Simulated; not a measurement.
# Geometry relaxation, with input and output: AlInSb2 (part 1 of 2)

System: AlInSb2 (16 atoms in the cell).
Method: DFT PBE, scalar-relativistic, plane waves, PAW, no spin polarisation.

The structure was made by swapping elements on the sites of another compound; it need not be a known phase. It belongs to a series of runs on one base structure; here: Al and In exchanged on 2 pairs of sites drawn at random in a supercell of the crystal, relaxed further on a centred mesh. Figures and captions count atoms from 1; the log counts them from 0 in places.

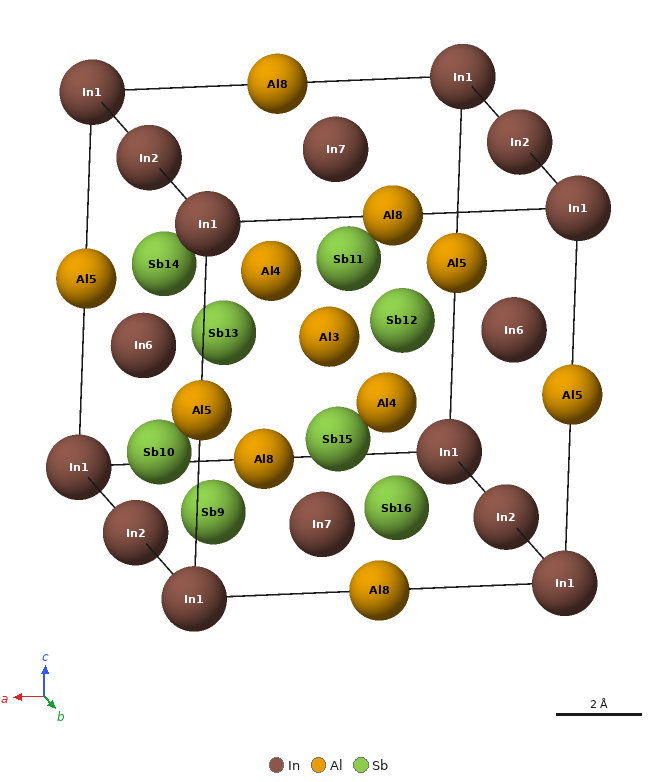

**Figure 1.** The input geometry (spheres-only view of the cell of the calculation, set on other vectors, seen at an oblique angle; atoms are numbered from 1 in the order of the input). An atom can appear more than once, as a periodic image.

**Summary**

- outcome: converged
- space group (tolerance 0.01 Å): P1 (1) → Ima2 (46)
- electrons treated: 184
- free energy: −76419.3236 eV
- Fermi energy: 6.429 eV
- gap on the k-point mesh: 0.26 eV
- pressure: 0.00 GPa
- final volume: 530.07 Å³
- largest force (length of the vector) at the end: 0.001 eV/Å
- final cell: a = 9.087 Å, b = 9.084 Å, c = 9.083 Å, α = 120.00°, β = 120.01°, γ = 90.00°
- hardware: 4 threads of AMD EPYC (Zen 5), 32 GiB of memory available, shared host
- wall time: 44 s (CPU time 2.8 min)
- peak memory: 1.9 GiB

**Input file**
```yaml
crystal:
  lattice:
    - [-9.0323697131, -0.1698949358, 0.0025098245]
    - [0.1698949358, 9.0217554936, 0.0017793113]
    - [4.4330155906, -4.4271909148, -6.4977875992]
  atoms:
    - { symbol: In, position: [0.9983283051, 0.0014453365, 0.0017520368] }
    - { symbol: In, position: [0.0033353101, 0.4984038035, 0.0026339842] }
    - { symbol: Al, position: [0.49749089, 0.9969839966, 0.9967708231] }
    - { symbol: Al, position: [0.4984401535, 0.4982041026, 0.9978106124] }
    - { symbol: Al, position: [0.9982794615, 0.9954404453, 0.4964846611] }
    - { symbol: In, position: [0.9983398525, 0.49926101, 0.5007878082] }
    - { symbol: In, position: [0.4977210834, 0.0001968621, 0.4985712539] }
    - { symbol: Al, position: [0.5003412094, 0.4984697553, 0.5001687508] }
    - { symbol: Sb, position: [0.8781565856, 0.1180920964, 0.7382090153] }
    - { symbol: Sb, position: [0.8620018937, 0.6200429076, 0.7443529123] }
    - { symbol: Sb, position: [0.3684830921, 0.1266252729, 0.7557563946] }
    - { symbol: Sb, position: [0.3852969592, 0.6263718935, 0.75516839] }
    - { symbol: Sb, position: [0.8636151671, 0.1147320801, 0.2500454146] }
    - { symbol: Sb, position: [0.8648127208, 0.6294211644, 0.2474960951] }
    - { symbol: Sb, position: [0.3823572153, 0.1329148511, 0.2474258063] }
    - { symbol: Sb, position: [0.3860159941, 0.6165604528, 0.2515934547] }
  symmetry: { detect: false }
basis:
  ecutwfc: 420
kpoints:
  mp_grid: { grid: [3, 3, 3] }
hamiltonian:
  xc: pbe
scf:
  occupations: { method: gaussian, width: 0.1 }
  lower_state_search: "off"
output:
  forces: true
  stress: true
  eigenvalues: true
relax:
  adjacent_minimum: "off"
  f_tol: 0.04
  max_steps: 25
  cell: { stress_tol: 0.3 }
```

Run as:
```bash
dft run input.yaml --threads 4 --pin off --max-ram 9216MiB --backend cpu --events-out ev --progress --plain --runs-dir out
```

**Log**
```
Engine: dft, x86_64-unknown-linux-gnu
Pseudopotentials: kind: paw
Pseudopotential: In, paw, valence charge 13, recommended cutoff 420 eV (normal), In.paw
Pseudopotential: Al, paw, valence charge 3, recommended cutoff 420 eV (normal), Al.paw
Pseudopotential: Sb, paw, valence charge 15, recommended cutoff 420 eV (normal), Sb.paw
Functional definition: PBE
  parameter kappa = 0.804
  parameter beta = 0.06672455060314922
  exchange = pbe_x(kappa = kappa, mu = beta*pi^2/3)
  correlation = pbe_c(beta = beta)
Crystal: 16 atoms, lattice volume = 529.128 Å³
Basis set: ecut = 420 eV, 10351 PW (Γ), exchange–correlation on 128×128×128 points (8 copies of the dense FFT grid, shifted against one another)
Bands: 111, of which v1, the nominal top of the filled ones, is band 92 counted from 1 (91 counted from 0)
Symmetry: 1 space group operations
k-points: 14 of 27 (time reversal used)
Non-local potential: In, projectors of the file, l = 0: 2, l = 1: 2, l = 2: 2, l = 3: 2
Non-local potential: Al, projectors of the file, l = 0: 2, l = 1: 2, l = 2: 1
Non-local potential: Sb, projectors of the file, l = 0: 2, l = 1: 2, l = 2: 2, l = 3: 2
PAW form: soft (Blöchl's): semilocal exchange-correlation on the pseudo side does not see the compensation charge
PAW one-centre angular grid: In, 590 points (default); XC on 64 Gauss nodes
PAW one-centre angular grid: Al, 110 points (default); XC on 64 Gauss nodes
PAW one-centre angular grid: Sb, 590 points (default); XC on 64 Gauss nodes
Initial density: superposition of atomic densities (neutral atoms: chi_scale 0, normalization atom), corrected by the library's trained network
Initial wavefunctions: pseudopotential atomic-orbital guess
Functional: x = pbe(κ = 0.804, μ = 0.2195149727645171), c = pbe(β = 0.06672455060314922)
SCF iter   1: F=—  HF=-76419.291146 eV  |F-HF|=—  |Δ(HF+E_count)|=         —  Δρ=1.59e-3  dr2=4.25e-2  ethr=1.77e-3  ⟨swp⟩=6.8  Hψ=6322  notcnv=0
preconditioner: auto → Resta (q_TF=auto, 2.288 Å⁻¹)  ε∞=3.2  [insulator: Δε(μ)=0.204 eV  Ē_g=11.070 eV  σ=0.100 eV  W_gap=0.85  n_scr=112 (ndim 8)  ℏωp=16.5 eV  f_vac=0.066  D(μ)=0.30/eV (n_scr^D=0)  ε∞_Penn≈3.2]
SCF iter   2: F=—  HF=-76419.273150 eV  |F-HF|=—  |Δ(HF+E_count)|=   1.80e-2  Δρ=8.47e-4  dr2=9.70e-3  ethr=2.31e-5  ⟨swp⟩=2.0  Hψ=2520  notcnv=0
SCF iter   3: F=—  HF=-76419.272150 eV  |F-HF|=—  |Δ(HF+E_count)|=   9.99e-4  Δρ=3.34e-4  dr2=9.73e-4  ethr=5.27e-6  ⟨swp⟩=2.1  Hψ=1985  notcnv=0
SCF iter   4: F=—  HF=-76419.272305 eV  |F-HF|=—  |Δ(HF+E_count)|=   1.55e-4  Δρ=1.36e-4  dr2=1.57e-4  ethr=5.29e-7  ⟨swp⟩=2.0  Hψ=1954  notcnv=0
SCF iter   5: F=—  HF=-76419.272470 eV  |F-HF|=—  |Δ(HF+E_count)|=   1.65e-4  Δρ=5.12e-5  dr2=1.72e-5  ethr=8.52e-8  ⟨swp⟩=2.0  Hψ=2244  notcnv=0
SCF iter   6: F=—  HF=-76419.272259 eV  |F-HF|=—  |Δ(HF+E_count)|=   2.11e-4  Δρ=1.69e-5  dr2=2.36e-6  ethr=9.35e-9  ⟨swp⟩=2.0  Hψ=2244  notcnv=0
SCF iter   7: F=—  HF=-76419.272263 eV  |F-HF|=—  |Δ(HF+E_count)|=   3.64e-6  Δρ=3.93e-6  dr2=1.18e-7  ethr=1.28e-9  ⟨swp⟩=3.0  Hψ=2716  notcnv=0
SCF iter   8: F=-76419.272263 eV  HF=-76419.272263 eV  |F-HF|=1.46e-9  |Δ(HF+E_count)|=   2.49e-7  Δρ=1.58e-6  dr2=2.12e-8  ethr=5.43e-11  ⟨swp⟩=12.3  Hψ=7737  notcnv=0
SCF 1 converged in 8 iterations: F = -76419.272263 eV  dr2 = 2.12e-8
  greatest PAW one-centre occupation: 0.995 electrons in one spin orbital (limit 2), on the Sb atom at site 8 (counted from 0), in its partial waves of l = 2
relax step   1: F+E_penalty+E_count = -76419.27226280 eV  Δ(F+E_penalty+E_count) = +0.000e0 eV  max|allowed force component| = 3.534e-2 eV/Å  Δτ_max = 0.0000 Å  P = +0.060 GPa  Ω = 529.128 Å³  (8 SCF iters, dr2 threshold 1.00e-7 eV, accepted)
Crystal: 16 atoms, lattice volume = 531.022 Å³
Basis set: ecut = 420 eV, 10373 PW (Γ), exchange–correlation on 128×128×128 points (8 copies of the dense FFT grid, shifted against one another)
Initial density: handed on by an earlier stage of this run
Initial wavefunctions: those handed on with the density
iter 1 solved again at ethr=6.38e-6 eV; its pass at ethr=3.10e-3 eV (dr2=1.17e-2 eV) is discarded
SCF iter   1: F=—  HF=-76419.317160 eV  |F-HF|=—  |Δ(HF+E_count)|=         —  Δρ=1.66e-3  dr2=1.20e-2  ethr=6.38e-6  ⟨swp⟩=3.0  Hψ=8911  notcnv=0
preconditioner: auto → Resta (q_TF=auto, 2.287 Å⁻¹)  ε∞=3.2  [insulator: Δε(μ)=0.237 eV  Ē_g=11.037 eV  σ=0.100 eV  W_gap=0.91  n_scr=112 (ndim 8)  ℏωp=16.4 eV  f_vac=0.059  D(μ)=0.25/eV (n_scr^D=0)  ε∞_Penn≈3.2]
SCF iter   2: F=—  HF=-76419.317597 eV  |F-HF|=—  |Δ(HF+E_count)|=   4.36e-4  Δρ=9.61e-4  dr2=4.31e-3  ethr=6.38e-6  ⟨swp⟩=1.0  Hψ=1554  notcnv=0
SCF iter   3: F=—  HF=-76419.318308 eV  |F-HF|=—  |Δ(HF+E_count)|=   7.12e-4  Δρ=1.18e-4  dr2=8.35e-5  ethr=2.34e-6  ⟨swp⟩=2.0  Hψ=1849  notcnv=0
SCF iter   4: F=—  HF=-76419.318104 eV  |F-HF|=—  |Δ(HF+E_count)|=   2.04e-4  Δρ=3.72e-5  dr2=5.68e-6  ethr=4.54e-8  ⟨swp⟩=2.0  Hψ=2282  notcnv=0
SCF iter   5: F=-76419.318114 eV  HF=-76419.318114 eV  |F-HF|=7.96e-8  |Δ(HF+E_count)|=   9.98e-6  Δρ=1.03e-5  dr2=9.71e-7  ethr=8.70e-10  ⟨swp⟩=9.1  Hψ=7290  notcnv=0
SCF 2 converged in 5 iterations: F = -76419.318114 eV  dr2 = 9.71e-7
relax step   2: F+E_penalty+E_count = -76419.31811391 eV  Δ(F+E_penalty+E_count) = -4.585e-2 eV  max|allowed force component| = 6.127e-2 eV/Å  Δτ_max = 0.0289 Å  P = -0.082 GPa  Ω = 531.022 Å³  energy of the carried Pulay correction = -3.537e-4 eV  (5 SCF iters, dr2 threshold 1.60e-6 eV, accepted)
Crystal: 16 atoms, lattice volume = 529.882 Å³
Basis set: ecut = 420 eV, 10417 PW (Γ), exchange–correlation on 128×128×128 points (8 copies of the dense FFT grid, shifted against one another)
iter 1 solved again at ethr=7.34e-7 eV; its pass at ethr=3.10e-3 eV (dr2=1.35e-3 eV) is discarded
SCF iter   1: F=—  HF=-76419.322909 eV  |F-HF|=—  |Δ(HF+E_count)|=         —  Δρ=4.84e-4  dr2=1.26e-3  ethr=7.34e-7  ⟨swp⟩=2.5  Hψ=7758  notcnv=0
preconditioner: auto → Resta (q_TF=auto, 2.287 Å⁻¹)  ε∞=3.2  [insulator: Δε(μ)=0.262 eV  Ē_g=11.046 eV  σ=0.100 eV  W_gap=0.93  n_scr=112 (ndim 8)  ℏωp=16.5 eV  f_vac=0.057  D(μ)=0.20/eV (n_scr^D=0)  ε∞_Penn≈3.2]
SCF iter   2: F=—  HF=-76419.322737 eV  |F-HF|=—  |Δ(HF+E_count)|=   1.73e-4  Δρ=2.62e-4  dr2=3.74e-4  ethr=6.87e-7  ⟨swp⟩=2.0  Hψ=1974  notcnv=0
SCF iter   3: F=—  HF=-76419.322721 eV  |F-HF|=—  |Δ(HF+E_count)|=   1.59e-5  Δρ=4.75e-5  dr2=1.73e-5  ethr=2.04e-7  ⟨swp⟩=2.0  Hψ=1833  notcnv=0
SCF iter   4: F=—  HF=-76419.322514 eV  |F-HF|=—  |Δ(HF+E_count)|=   2.07e-4  Δρ=1.30e-5  dr2=1.39e-6  ethr=9.42e-9  ⟨swp⟩=2.9  Hψ=2575  notcnv=0
SCF iter   5: F=-76419.322515 eV  HF=-76419.322515 eV  |F-HF|=7.43e-8  |Δ(HF+E_count)|=   7.94e-7  Δρ=4.80e-6  dr2=2.17e-7  ethr=1.27e-10  ⟨swp⟩=8.4  Hψ=7107  notcnv=0
SCF 3 converged in 5 iterations: F = -76419.322515 eV  dr2 = 2.17e-7
  greatest PAW one-centre occupation: 0.995 electrons in one spin orbital (limit 2), on the Sb atom at site 9 (counted from 0), in its partial waves of l = 2
relax step   3: F+E_penalty+E_count = -76419.32251487 eV  Δ(F+E_penalty+E_count) = -4.401e-3 eV  max|allowed force component| = 4.002e-2 eV/Å  Δτ_max = 0.0116 Å  P = +0.021 GPa  Ω = 529.882 Å³  energy of the carried Pulay correction = -1.360e-4 eV  (5 SCF iters, dr2 threshold 2.35e-7 eV, accepted)
Crystal: 16 atoms, lattice volume = 530.071 Å³
iter 1 solved again at ethr=1.07e-7 eV; its pass at ethr=3.10e-3 eV (dr2=1.97e-4 eV) is discarded
SCF iter   1: F=—  HF=-76419.323419 eV  |F-HF|=—  |Δ(HF+E_count)|=         —  Δρ=2.09e-4  dr2=2.09e-4  ethr=1.07e-7  ⟨swp⟩=3.0  Hψ=7136  notcnv=0
preconditioner: auto → Resta (q_TF=auto, 2.287 Å⁻¹)  ε∞=3.2  [insulator: Δε(μ)=0.261 eV  Ē_g=11.046 eV  σ=0.100 eV  W_gap=0.93  n_scr=112 (ndim 8)  ℏωp=16.4 eV  f_vac=0.058  D(μ)=0.20/eV (n_scr^D=0)  ε∞_Penn≈3.2]
SCF iter   2: F=—  HF=-76419.323385 eV  |F-HF|=—  |Δ(HF+E_count)|=   3.39e-5  Δρ=1.08e-4  dr2=5.58e-5  ethr=1.07e-7  ⟨swp⟩=2.0  Hψ=2181  notcnv=0
SCF iter   3: F=—  HF=-76419.323170 eV  |F-HF|=—  |Δ(HF+E_count)|=   2.15e-4  Δρ=2.22e-5  dr2=3.63e-6  ethr=3.03e-8  ⟨swp⟩=2.0  Hψ=1801  notcnv=0
SCF iter   4: F=—  HF=-76419.323170 eV  |F-HF|=—  |Δ(HF+E_count)|=   2.98e-7  Δρ=5.03e-6  dr2=2.20e-7  ethr=1.97e-9  ⟨swp⟩=2.0  Hψ=2431  notcnv=0
SCF iter   5: F=-76419.323170 eV  HF=-76419.323170 eV  |F-HF|=1.35e-8  |Δ(HF+E_count)|=   8.68e-8  Δρ=2.00e-6  dr2=3.39e-8  ethr=5.44e-11  ⟨swp⟩=7.1  Hψ=6210  notcnv=0
SCF 4 converged in 5 iterations: F = -76419.323170 eV  dr2 = 3.39e-8
relax step   4: F+E_penalty+E_count = -76419.32316980 eV  Δ(F+E_penalty+E_count) = -6.549e-4 eV  max|allowed force component| = 1.127e-3 eV/Å  Δτ_max = 0.0066 Å  P = -0.000 GPa  Ω = 530.071 Å³  energy of the carried Pulay correction = -1.727e-4 eV  (5 SCF iters, dr2 threshold 1.00e-7 eV, accepted)
Initial wavefunctions: pseudopotential atomic-orbital guess (no wavefunctions were taken with the density)
iter 1 solved again at ethr=3.68e-7 eV; its pass at ethr=3.10e-3 eV (dr2=6.78e-4 eV) is discarded
SCF iter   1: F=—  HF=-76419.323759 eV  |F-HF|=—  |Δ(HF+E_count)|=         —  Δρ=2.56e-5  dr2=4.72e-7  ethr=3.68e-7  ⟨swp⟩=3.0  Hψ=10262  notcnv=0
eigensolver tolerance schedule: the retry pair's looser diagonalisation over-reported the residual by 1434.28 of it (diagonalisation noise at 0.21 of the residual, at the tolerance the schedule requests for it); recorded, not acted on — ethr = c·dr2/N_el stays at c = 1.0e-1
preconditioner: auto → Resta (q_TF=auto, 2.287 Å⁻¹)  ε∞=3.2  [insulator: Δε(μ)=0.261 eV  Ē_g=11.045 eV  σ=0.100 eV  W_gap=0.93  n_scr=112 (ndim 8)  ℏωp=16.4 eV  f_vac=0.058  D(μ)=0.20/eV (n_scr^D=0)  ε∞_Penn≈3.2]
SCF iter   2: F=—  HF=-76419.323562 eV  |F-HF|=—  |Δ(HF+E_count)|=   1.98e-4  Δρ=1.34e-5  dr2=1.30e-7  ethr=2.57e-10  ⟨swp⟩=2.9  Hψ=2873  notcnv=0
SCF iter   3: F=-76419.323564 eV  HF=-76419.323564 eV  |F-HF|=2.43e-9  |Δ(HF+E_count)|=   1.85e-6  Δρ=1.02e-6  dr2=3.80e-9  ethr=3.13e-12  ⟨swp⟩=7.8  Hψ=7693  notcnv=0
SCF 5 converged in 3 iterations: F = -76419.323564 eV  dr2 = 3.80e-9
relax step   5: F+E_penalty+E_count = -76419.32356365 eV  Δ(F+E_penalty+E_count) = -3.939e-4 eV  max|allowed force component| = 1.132e-3 eV/Å  Δτ_max = 0.0000 Å  P = -0.001 GPa  Ω = 530.071 Å³  stress off target by 1.63e-3 GPa  SCF on the basis re-selected at this cell (its energy is not comparable with the rows above)  (3 SCF iters)
```

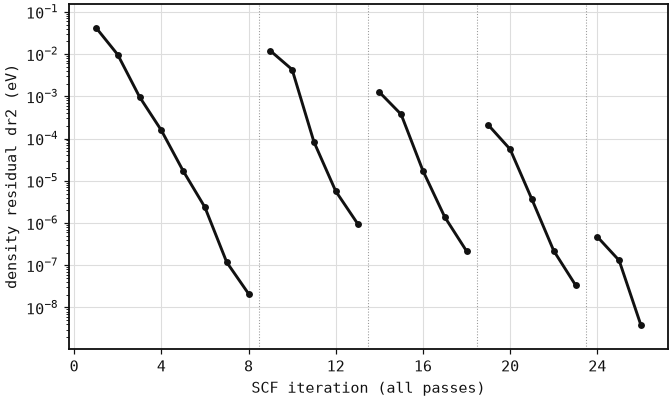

**Figure 2.** Convergence of the self-consistent field: density residual dr2 against the SCF iteration. The dotted lines part the SCF passes of the relaxation: geometry steps, rejected trials and re-solves on a re-selected basis. The 5 passes take 3 to 8 iterations each, 26 in all.

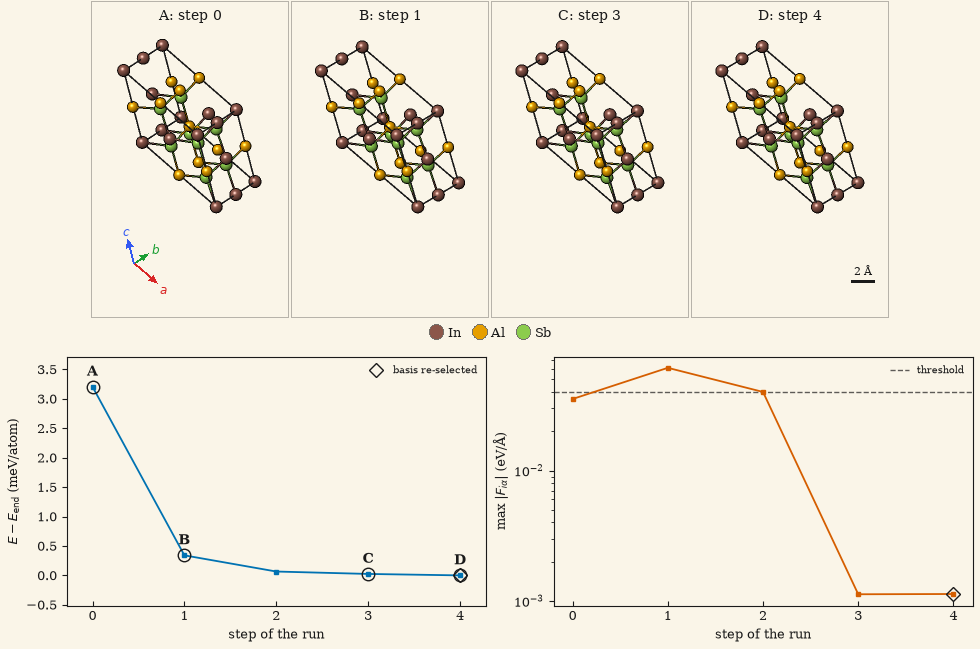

**Figure 3.** Frames of the relaxation (ball-and-stick view of the cell of the calculation, seen slightly off an axis) above the curves, on which the letters mark them (the first geometry is step 0 here and step 1 in the log).

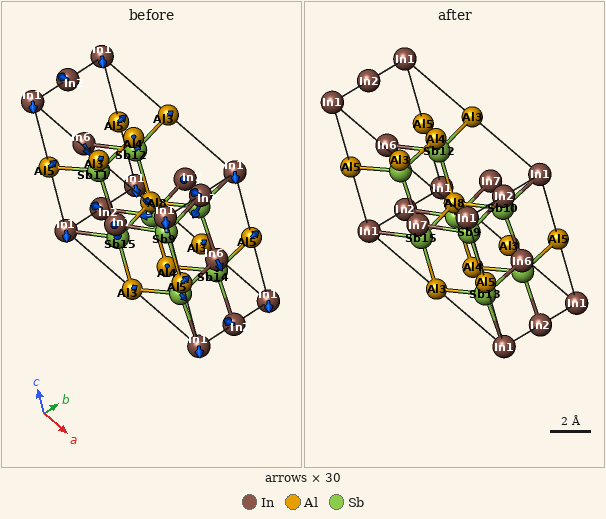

**Figure 4.** Before (left) and after (right) the relaxation, at one scale (ball-and-stick view of the cell of the calculation, seen slightly off an axis). The blue arrows give the displacements (without the part carried along by the change of the cell), magnified 30 times. Over 3 geometry steps the energy falls by 3.2 meV per atom. The largest force component goes from 0.035 to 0.0011 eV/Å. The pressure goes from 0.06 to 0.00 GPa. The largest moves relative to the cell, 0.030 Å, are those of In2 and Sb10. By element the largest moves are In 0.030 Å, Sb 0.030 Å, Al 0.020 Å. The drawn cell changes as follows: a 9.034 → 9.087 Å (+0.6 %), b 9.023 → 9.084 Å (+0.7 %), c 9.026 → 9.083 Å (+0.6 %), α 118.8° → 120.0°, β 118.8° → 120.0°, γ 92.2° → 90.0°; the volume changes by +0.2 %. Among the contacts that change: In6–Sb10 2.818 → 2.825 Å, In1–Sb13 2.840 → 2.846 Å. Among the angles that change: In2–Sb10–Al8 114.1° → 111.5°, Al4–Sb16–In7 111.9° → 109.6°, Sb11–Al4–Sb16 108.9° → 106.7°. The space group (tolerance 0.01 Å) goes from P1 (No. 1) to Ima2 (No. 46). A last SCF at the same geometry on a re-selected plane-wave basis shifts the energy by next to nothing (0.0 meV per atom). (Atoms are counted from 1 in the order of the input.)

```
basis re-selected at this cell: Δ(F+E_penalty+E_count) = -3.939e-4 eV, ΔP = -0.001 GPa vs the last step (what re-selecting the basis moved, of the pressure what is left beyond the Pulay correction that the steps carried, after the strain that the cell walked since its last selection, with what the two solves' SCF thresholds leave and, on support functions, any second-order correction that the steps lacked; it is no measure of the basis error at this ecutwfc). This SCF's stress stands 1.63e-3 GPa from its target on what of the cell is left free (relax.cell.stress_tol is 3.00e-1 GPa) and its largest allowed force component is 1.13e-3 eV/Å (relax.f_tol is 4.00e-2 eV/Å): within both
SCF converged after 3 iterations
Free energy (F): -76419.323564 eV
Harris-Foulkes:  -76419.323564 eV  (|F-HF|=2.43e-9)
Internal energy: -76419.322546 eV  (E = F + TS)
E sigma→0 (E₀):  -76419.323055 eV
Entropy (-TS):   -0.001018 eV (-0.064 meV/atom)
Fermi energy:    6.429463 eV
--- Per-component energies (eV) ---
  E_band       = -1962.862167
  E_kinetic    = 2712.676063
  E_local      = -21551.924476  (includes V_loc(G=0)·N_el)
  E_nonlocal   = 4415.008738
  E_hartree    = 9470.689675
  E_xc         = -2120.215388
  E_vxc        = -1273.569753  (∫ρ·V_xc dr)
  E_paw        = -55103.951987  (= ΣΔE_a)
  E_vpaw       = -5206.438845  (= ΣTr[D̂ρ^β])
  E_aug_tail   = 0.000082  (compensation charges beyond the density's cutoff)
  E_ewald      = -14241.605253
  E_smearing   = -0.001018  (= −TS)
  E_closure    = 0.000000  (closes the sum)
  Σ components = -76419.323564   (vs F -76419.323564, Δ=0.00e0)
```
